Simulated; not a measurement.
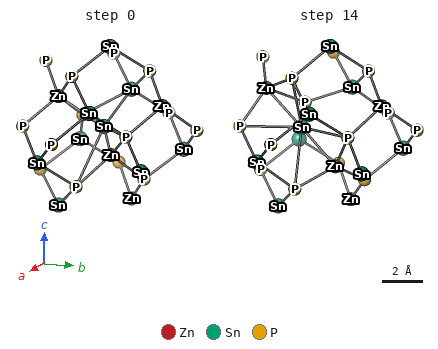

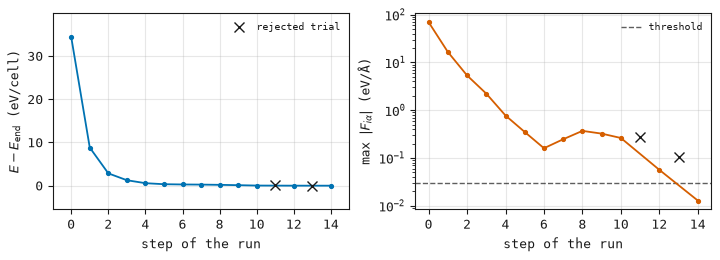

First and last geometry of a relaxation of a defect cell of composition Zn16Sn17P32 (cell charge +1), with the history of the run. A ball-and-stick model of the atoms within 5.0 Å of the atom that moves most (axes of the cell of the calculation (origin shifted)), seen slightly off an axis.

All numbers below come from DFT, PBEsol, PAW, plane waves. Set-up: plane-wave cutoff 420 eV; k-point mesh 1 × 1 × 1; mesh shifted by (0.25, 0.25, 0.25); collinear spin; atoms relaxed in a fixed cell; force threshold 0.03 eV/Å; at most 80 steps.

### What do the curves and the structures tell?

It converged. The atom that moves furthest is a Sn atom (1.09 Å along [2 −3 0]). Largest moves by element: Sn 1.09 Å, P 0.81 Å, Zn 0.73 Å. The cell stays as it was. Some distances before and after: Sn–Zn 1.486 → 2.614 Å, P–Sn 4.088 → 3.114 Å, Sn–Sn 2.920 → 3.862 Å, P–Sn 1.598 → 2.508 Å. Bond angles that change, for instance: Sn–Zn–P 118.8° → 78.7°, Zn–Sn–Zn 137.6° → 177.1°, Sn–P–Sn 63.4° → 101.4°. Over 12 accepted moves (14 points after the start) the energy falls by 34.415 eV per cell of the calculation. Largest force component: 70 eV/Å at the start, 0.013 eV/Å at the end. The line search rejected the trial steps at points 11, 13 of the run.

```tsv
step	E − E(0), meV/atom	largest force component, eV/Å	note
0	0.00	69.9500	
1	-393.73	16.6100	
2	-485.57	5.3530	
3	-510.02	2.2260	
4	-520.56	0.7750	
5	-524.22	0.3500	
6	-525.13	0.1601	
7	-525.60	0.2468	
8	-526.45	0.3697	
9	-527.67	0.3237	
10	-528.99	0.2623	
11	-528.77	0.2758	rejected
12	-529.42	0.0565	
13	-529.36	0.1047	rejected
14	-529.46	0.0128
```

Limits of the set-up: the cell is charged, on a uniform background, and energies carry no finite-size correction.

Run time: the PBEsol relaxation behind this (65 atoms in its input) took 41 s (wall time) on one NVIDIA H100 GPU, with 4 threads of AMD EPYC 7R13. The command was `dft run in.yaml --threads 4 --pin off --max-ram 38950MiB --runs-dir r --events-out ev --progress --plain --backend cuda --devices 0, --max-vram 37GiB`. The host was shared, and the program was a development build.
